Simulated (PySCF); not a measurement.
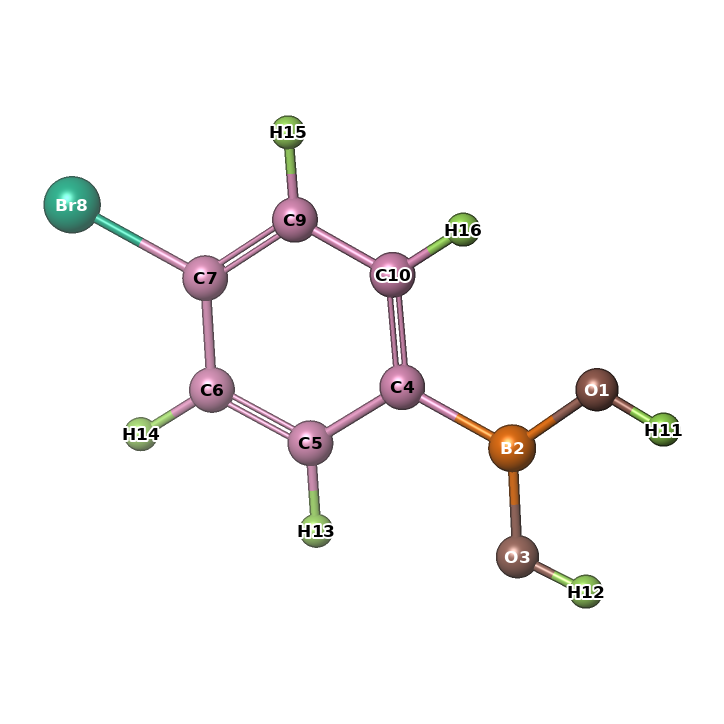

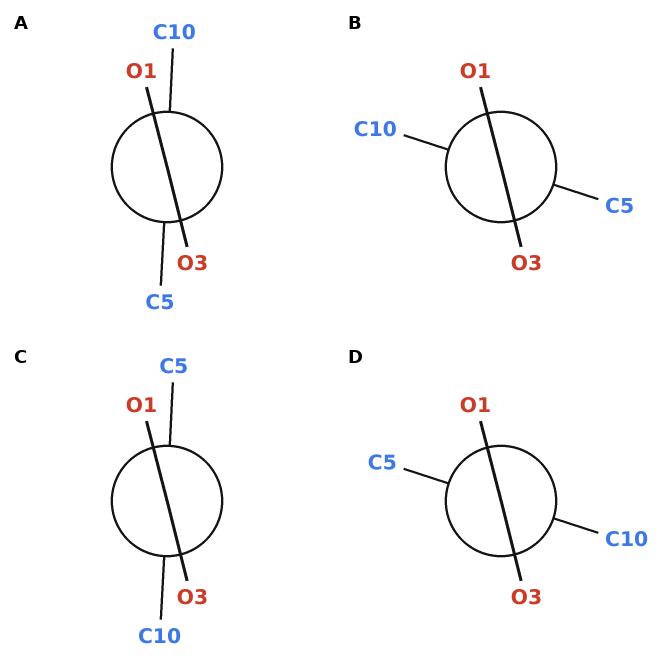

Distant atoms are faded towards the background colour. Bonds that would overlap in a projection are set slightly apart. The computed structure is the end point of a PBE0-D3(BJ)/def2-SVP optimisation. No frequency run is at hand to confirm it as a minimum.

Which Newman projection shows the view along B2–C4, with B2 in front?

A. The torsion angle O1–B2–C4–C5 is −177°, antiperiplanar (anti).

The PBE0-D3(BJ)/def2-SVP geometry optimisation behind this (16 atoms in its input) needed 79 s on one thread of AMD EPYC 9R45, with a peak memory of 0.88 GiB. The host was shared, so the time is rough.
